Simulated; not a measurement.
Geometry relaxation of ZnPH4BrO

System: ZnPH4BrO.
Method: RKS B3LYP-D4/def2-SVP.

The input holds or restrains some coordinates. It belongs to a series of runs on one base structure; here: pulled along the bonds that form and break, towards end A. Figures and captions count atoms from 1; the log counts them from 0 in places.

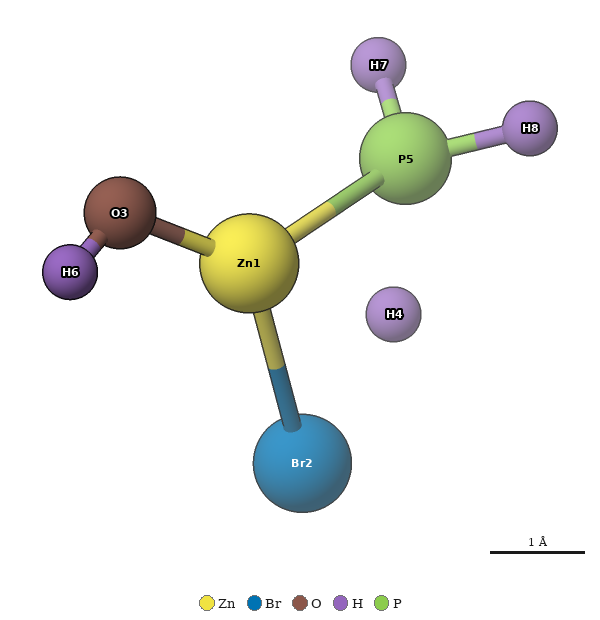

The input geometry (ball-and-stick view, seen at a tilt; atoms are numbered from 1 in the order of the input). Sticks mark near contacts.

## Key numbers

```json
{"quantity": "outcome", "value": "converged under the restraints of the input"}
{"quantity": "total energy", "value": "−129851.3960 eV"}
{"quantity": "mean-field energy", "value": "−129851.1397 eV"}
{"quantity": "largest force (length of the vector) at the end, held atoms and coordinates included", "value": "1.238 eV/Å"}
{"quantity": "hardware", "value": "2 threads of Intel Xeon (Granite Rapids), 16 GiB of memory available, shared host"}
{"quantity": "wall time", "value": "23 s (CPU time 44 s)"}
{"quantity": "peak memory", "value": "0.32 GiB"}
```

## Input
```yaml
crystal:
  periodic: [false, false, false]
  atoms:
    - { symbol: Zn, position_ang: [-0.7036, -0.8797, -0.4317] }
    - { symbol: Br, position_ang: [1.9522, -0.8871, -1.4008] }
    - { symbol: O, position_ang: [-2.2862, -1.065, -1.1224] }
    - { symbol: H, position_ang: [1.8736, 0.4992, 0.0323] }
    - { symbol: P, position_ang: [0.4899, 0.9495, 1.1144] }
    - { symbol: H, position_ang: [-2.4439, -1.7481, -1.7719] }
    - { symbol: H, position_ang: [0.239, 2.307, 1.1481] }
    - { symbol: H, position_ang: [0.8791, 0.8241, 2.4319] }
basis:
  gaussian: { orbitals: def2-SVP }
hamiltonian:
  xc: b3lyp
  dispersion: d4
relax:
  f_tol: 0.15
  max_steps: 25
  restrain:
    - { distance: [0, 4], at: 3.59, k: 30.0 }
    - { distance: [3, 1], at: 2.81, k: 30.0 }
    - { distance: [0, 1], at: 2.42, k: 30.0 }
    - { distance: [3, 4], at: 1.38, k: 30.0 }
```

Launch command:
```bash
dft run input.yaml --threads 2 --pin off --max-ram 3072MiB --backend cpu --events-out ev --progress --plain --runs-dir out
```

## What the program printed
```
The last accepted step is kept in [file] (removed where the run ends without a failure and the disk answers)
Engine: dft, x86_64-unknown-linux-gnu
Functional definition: B3LYP
  parameter a0 = 0.2
  parameter ax = 0.72
  parameter ac = 0.81
  exchange = (1 - a0 - ax)*slater_x + ax*b88_x + a0*exact_x
  correlation = (1 - ac)*vwn_rpa_c + ac*lyp_c
1176 factors; integrals over basis functions are off by at most 2.6e-4 eV
mean field evaluation 1: about -129842.1732 eV, gradient 6.4e1 eV
mean field evaluation 2: about -129774.3697 eV, gradient 1.7e2 eV
mean field evaluation 4: about -129849.1160 eV, gradient 1.7e1 eV
mean field evaluation 8: about -129849.6118 eV, gradient 2.4e-1 eV
mean field evaluation 16: about -129849.6121 eV, gradient 6.9e-5 eV
mean field -129849.61206703 eV, -4771.8852282352 hartree, gradient 6.9e-5 eV, S^2 0.000000; 0 other end points of the search recorded, 0 dependent functions left out
the calculation of the forces begins
reference -129849.61234352 eV, -4771.8852383958 hartree; 46, 46 occupied and 69, 69 virtual orbitals, 1176 factors
relax step   1: F+E_penalty+E_count = -129849.90323135 eV  Δ(F+E_penalty+E_count) = +0.000e0 eV  max|allowed force component| = 2.597e0 eV/Å  E_restraint = 27.78741980 eV  max|allowed force component, restraints' pulls added| = 2.644e1 eV/Å  Δτ_max = 0.0000 Å  (28 SCF iters, accepted)
  distance Zn 0 - P 4 = 2.6760 Å
  distance H 3 - Br 1 = 1.9954 Å
  distance Zn 0 - Br 1 = 2.8271 Å
  distance H 3 - P 4 = 1.8134 Å
these checks for a lower state are left out or cut short: starts, cluster_reference, orbital_swaps, neighbouring_geometries, increment
1176 factors; integrals over basis functions are off by at most 2.9e-4 eV
mean field -129849.90276530 eV, -4771.8959111994 hartree, gradient 2.6e-5 eV, S^2 0.000000; 0 other end points of the search recorded, 0 dependent functions left out
[... from here on the field's lines of each further geometry are left out, up to the last ...]
relax step   2: F+E_penalty+E_count = -129850.18556783 eV  Δ(F+E_penalty+E_count) = -2.823e-1 eV  max|allowed force component| = 3.526e0 eV/Å  E_restraint = 12.12868274 eV  max|allowed force component, restraints' pulls added| = 1.648e1 eV/Å  Δτ_max = 0.1950 Å  (30 SCF iters, accepted)
relax step   3: F+E_penalty+E_count = -129850.40330020 eV  Δ(F+E_penalty+E_count) = -2.177e-1 eV  max|allowed force component| = 3.266e0 eV/Å  E_restraint = 3.27376698 eV  max|allowed force component, restraints' pulls added| = 8.074e0 eV/Å  Δτ_max = 0.1948 Å  (30 SCF iters, accepted)
relax step   4: F+E_penalty+E_count = -129850.60014006 eV  Δ(F+E_penalty+E_count) = -1.968e-1 eV  max|allowed force component| = 2.405e0 eV/Å  E_restraint = 0.40074163 eV  max|allowed force component, restraints' pulls added| = 2.955e0 eV/Å  Δτ_max = 0.1946 Å  (30 SCF iters, accepted)
relax step   5: F+E_penalty+E_count = -129851.11629647 eV  Δ(F+E_penalty+E_count) = -5.162e-1 eV  max|allowed force component| = 1.615e0 eV/Å  E_restraint = 0.06427329 eV  max|allowed force component, restraints' pulls added| = 7.283e-1 eV/Å  Δτ_max = 0.1945 Å  (30 SCF iters, accepted)
relax step   6: F+E_penalty+E_count = -129851.28478152 eV  Δ(F+E_penalty+E_count) = -1.685e-1 eV  max|allowed force component| = 1.284e0 eV/Å  E_restraint = 0.02587949 eV  max|allowed force component, restraints' pulls added| = 1.054e0 eV/Å  Δτ_max = 0.1947 Å  (30 SCF iters, accepted)
relax step   7: F+E_penalty+E_count = -129851.18416373 eV  Δ(F+E_penalty+E_count) = +1.006e-1 eV  max|allowed force component| = 1.299e0 eV/Å  E_restraint = 0.03184186 eV  max|allowed force component, restraints' pulls added| = 1.133e0 eV/Å  Δτ_max = 0.1932 Å  (30 SCF iters, rejected (line search))
relax step   8: F+E_penalty+E_count = -129851.38800117 eV  Δ(F+E_penalty+E_count) = -1.032e-1 eV  max|allowed force component| = 1.196e0 eV/Å  E_restraint = 0.02837100 eV  max|allowed force component, restraints' pulls added| = 2.088e-1 eV/Å  Δτ_max = 0.0966 Å  (30 SCF iters, accepted)
the calculation of the forces begins
reference -129851.13973752 eV, -4771.9413690901 hartree; 46, 46 occupied and 69, 69 virtual orbitals, 1176 factors
relax step   9: F+E_penalty+E_count = -129851.39573897 eV  Δ(F+E_penalty+E_count) = -7.738e-3 eV  max|allowed force component| = 1.224e0 eV/Å  E_restraint = 0.02922876 eV  max|allowed force component, restraints' pulls added| = 2.830e-2 eV/Å  Δτ_max = 0.0756 Å  (30 SCF iters, accepted)
```

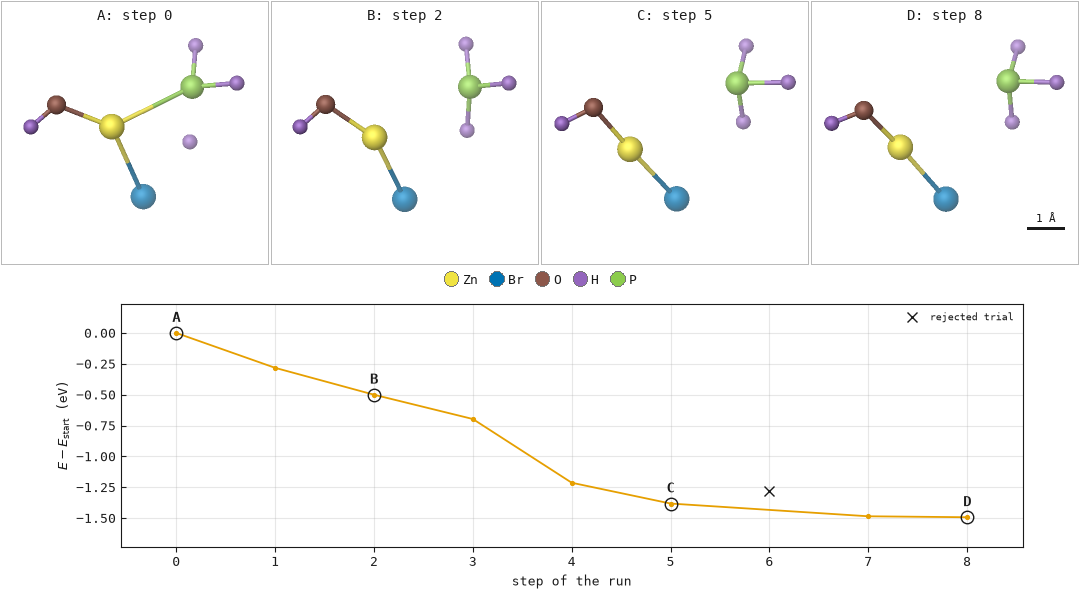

Frames of the restrained relaxation (ball-and-stick view, seen at a tilt) above the curves, on which the letters mark them (the first geometry is step 0 here and step 1 in the log).

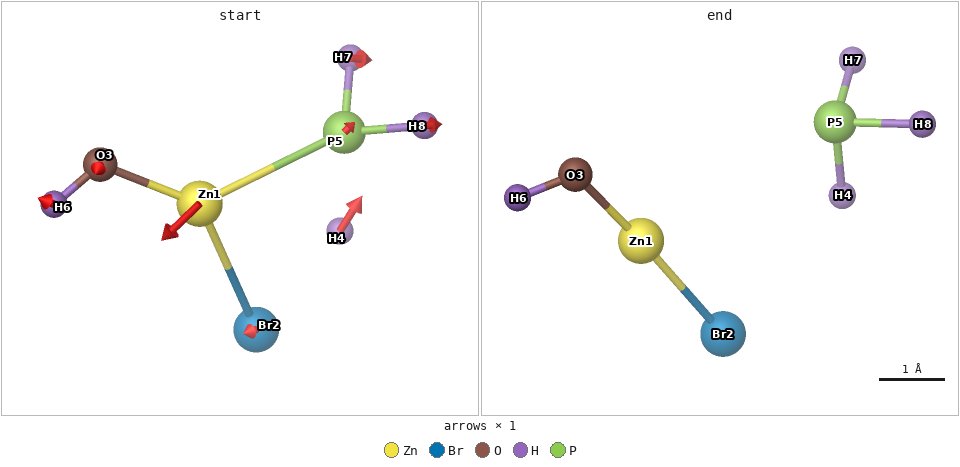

Before (left) and after (right) the restrained relaxation, at one scale (ball-and-stick view, seen at a tilt). The red arrows give the displacements, at true length. After 8 geometry steps the energy has fallen by 1.493 eV. Largest force component: 2.6 eV/Å at the start, 1.2 eV/Å at the end. The line search rejected the trial step at point 6 (counted from 0) and went back. The largest move after the best rigid fit is that of Zn1, 0.87 Å. Largest moves by element: Zn 0.87 Å, H 0.66 Å, O 0.28 Å, Br 0.27 Å, P 0.23 Å. Among the contacts that change: Zn1–P5 2.676 → 3.584 Å, Zn1–Br2 2.827 → 2.382 Å, H4–P5 1.813 → 1.399 Å, P5–H7 1.381 → 1.427 Å. New bonds form: H4–P5 (1.81 → 1.40 Å). Among the angles that change: Br2–Zn1–O3 136.0° → 177.2°, Zn1–O3–H6 119.8° → 113.0°. (Atoms are counted from 1 in the order of the input.)

```
  distance Zn 0 - P 4 = 3.5840 Å
  distance H 3 - Br 1 = 2.8177 Å
  distance Zn 0 - Br 1 = 2.3815 Å
  distance H 3 - P 4 = 1.3993 Å
1176 factors; integrals over basis functions are off by at most 5.3e-4 eV
mean field -129851.13945637 eV, -4771.9413587580 hartree, gradient 2.1e-5 eV, S^2 0.000000; 1 other end points of the search recorded, 0 dependent functions left out
the calculation of the forces begins
reference -129851.13973752 eV, -4771.9413690901 hartree; 46, 46 occupied and 69, 69 virtual orbitals, 1176 factors
Total energy: -129851.39602013 eV, -4771.9507873022 hartree
Atom 0 at    -0.581833    -1.214376    -1.218661 Å, force     1.224275     0.184689     0.014914 eV/Å
Atom 1 at     1.784839    -1.113752    -1.464504 Å, force    -1.166225    -0.207259    -0.039838 eV/Å
Atom 2 at    -2.354768    -1.332523    -1.109164 Å, force    -0.005299    -0.010762    -0.008708 eV/Å
Atom 3 at     1.675843     0.840827     0.562058 Å, force     0.489675     0.047543    -0.127707 eV/Å
Atom 4 at     0.505529     1.115215     1.278458 Å, force    -0.544220    -0.012697     0.155871 eV/Å
Atom 5 at    -2.746938    -1.828861    -1.840791 Å, force     0.003407    -0.001556     0.006507 eV/Å
Atom 6 at     0.622872     2.536224     1.219356 Å, force     0.006844    -0.002516     0.010322 eV/Å
Atom 7 at     1.094556     0.997146     2.573148 Å, force    -0.008456     0.002557    -0.011363 eV/Å
Dipole moment:    -0.095717    -0.004114    -0.073747 e Å
```

## Trajectory as extended XYZ (Å, eV, eV/Å), 9 frames, from step=1 to step=9
```
8
Properties=species:S:1:pos:R:3:forces:R:3 step=1 energy=-129849.90323
Zn   -0.7036   -0.8797   -0.4317    2.5966   1.0281   0.3993
Br    1.9522   -0.8871   -1.4008   -0.9590  -0.0561   0.4262
O    -2.2862   -1.0650   -1.1224   -1.2079   0.1060  -0.0175
H     1.8736    0.4992    0.0323   -1.6958   0.4216   1.1289
P     0.4899    0.9495    1.1144    1.2910  -1.6856  -2.2941
H    -2.4439   -1.7481   -1.7719    0.0335  -0.3672  -0.3296
H     0.2390    2.3070    1.1481   -0.2789   0.8762  -0.1987
H     0.8791    0.8241    2.4319    0.2205  -0.3230   0.8855
8
Properties=species:S:1:pos:R:3:forces:R:3 step=2 energy=-129850.18557
Zn   -0.6743   -0.9898   -0.5543    3.5260   0.9647   0.2619
Br    1.8716   -0.9865   -1.4710   -1.3608  -0.2193   0.4640
O    -2.2984   -1.0695   -1.1276   -1.5913   0.2414   0.0703
H     1.8125    0.6153    0.1765   -1.2445   1.0171   1.5377
P     0.6189    1.0306    1.1502    0.0223  -3.0022  -3.3358
H    -2.4514   -1.7506   -1.7768   -0.1509  -0.4799  -0.4807
H     0.2354    2.3283    1.1485    0.0308   1.6550  -0.1424
H     0.8858    0.8221    2.4544    0.7684  -0.1767   1.6249
8
Properties=species:S:1:pos:R:3:forces:R:3 step=3 energy=-129850.40330
Zn   -0.6352   -1.1164   -0.6971    3.2659   0.8489   0.0081
Br    1.7770   -1.0796   -1.5279   -1.3686  -0.2831   0.4541
O    -2.3176   -1.0711   -1.1275   -1.2285   0.1394   0.1604
H     1.7843    0.7367    0.3142    0.1673   0.8290   0.6904
P     0.7071    1.1002    1.1888   -1.5474  -2.9036  -2.5179
H    -2.4611   -1.7541   -1.7829   -0.3486  -0.3549  -0.4218
H     0.2413    2.3621    1.1472    0.1523   1.8214  -0.1114
H     0.9043    0.8221    2.4851    0.9076  -0.0971   1.7380
8
Properties=species:S:1:pos:R:3:forces:R:3 step=4 energy=-129850.60014
Zn   -0.6036   -1.2401   -0.8440    2.1770   0.8490  -0.0539
Br    1.7083   -1.1438   -1.5564   -1.0306  -0.3097   0.3237
O    -2.3398   -1.0816   -1.1240   -0.4129  -0.1463   0.1386
H     1.7978    0.8258    0.3979    0.7489   0.6478   0.2566
P     0.7271    1.1448    1.2325   -2.1670  -2.4050  -1.6228
H    -2.4888   -1.7579   -1.7945   -0.5205  -0.1447  -0.2658
H     0.2581    2.4231    1.1493    0.3903   1.3125   0.0671
H     0.9410    0.8297    2.5391    0.8149   0.1964   1.1565
8
Properties=species:S:1:pos:R:3:forces:R:3 step=5 energy=-129851.11630
Zn   -0.5960   -1.3330   -1.0147    1.4629   0.8120   0.0166
Br    1.7346   -1.1443   -1.5198   -1.0661  -0.3712   0.1542
O    -2.3733   -1.1410   -1.1104    0.1986  -0.4715  -0.1862
H     1.7820    0.8790    0.4617    0.5083   0.5274   0.2886
P     0.6342    1.1035    1.2425   -1.6150  -1.0871  -0.4414
H    -2.5800   -1.7636   -1.8281   -0.4787   0.1239   0.0608
H     0.3604    2.4941    1.1832    0.5564   0.1092   0.1339
H     1.0383    0.9054    2.5856    0.4335   0.3574  -0.0266
8
Properties=species:S:1:pos:R:3:forces:R:3 step=6 energy=-129851.28478
Zn   -0.6001   -1.3151   -1.1976    0.9029   0.4908   0.1979
Br    1.7792   -1.1095   -1.4406   -1.2840  -0.3705  -0.0791
O    -2.4121   -1.2871   -1.0854    0.5603  -0.5762  -0.8441
H     1.7188    0.8969    0.5532    0.2370   0.0495  -0.0609
P     0.5071    1.0446    1.2593    0.2030   0.9036   0.7804
H    -2.6956   -1.7817   -1.8892   -0.1095   0.3790   0.6443
H     0.5490    2.5111    1.2285   -0.1595  -0.7006  -0.1044
H     1.1538    1.0408    2.5717   -0.3501  -0.1755  -0.5341
8
Properties=species:S:1:pos:R:3:forces:R:3 step=7 energy=-129851.18416 accepted=F
Zn   -0.5751   -1.1896   -1.1962    1.2990   0.1485   0.0613
Br    1.7916   -1.0886   -1.3871   -1.1362  -0.2195  -0.1034
O    -2.3415   -1.3541   -1.0859    0.0547   0.1132   0.1857
H     1.5714    0.8861    0.6182    0.6152  -0.4750  -0.8605
P     0.4253    1.1223    1.3503   -0.2325  -0.1419  -0.0263
H    -2.7196   -1.7707   -1.8662   -0.1408  -0.1209  -0.2090
H     0.6099    2.5179    1.0528   -0.0667   0.0009   0.7866
H     1.2381    0.8768    2.5140   -0.3927   0.6947   0.1656
8
Properties=species:S:1:pos:R:3:forces:R:3 step=8 energy=-129851.38800
Zn   -0.5901   -1.2192   -1.2018    1.1911   0.1826   0.0517
Br    1.7805   -1.1423   -1.4542   -1.1959  -0.1892  -0.0243
O    -2.3710   -1.3284   -1.1060    0.0948  -0.1080  -0.1947
H     1.6488    0.8491    0.5409    0.4400   0.0521  -0.1467
P     0.4994    1.0958    1.3036   -0.3997   0.1089   0.2343
H    -2.7141   -1.8079   -1.8775   -0.0388   0.0752   0.1459
H     0.5845    2.5220    1.2259   -0.0362  -0.0676  -0.0276
H     1.1621    1.0308    2.5689   -0.0553  -0.0540  -0.0386
8
Properties=species:S:1:pos:R:3:forces:R:3 step=9 energy=-129851.39574
Zn   -0.5818   -1.2144   -1.2187    1.2243   0.1847   0.0149
Br    1.7848   -1.1138   -1.4645   -1.1662  -0.2073  -0.0398
O    -2.3548   -1.3325   -1.1092   -0.0053  -0.0108  -0.0087
H     1.6758    0.8408    0.5621    0.4897   0.0475  -0.1277
P     0.5055    1.1152    1.2785   -0.5442  -0.0127   0.1559
H    -2.7469   -1.8289   -1.8408    0.0034  -0.0016   0.0065
H     0.6229    2.5362    1.2194    0.0068  -0.0025   0.0103
H     1.0946    0.9971    2.5731   -0.0085   0.0026  -0.0114
```
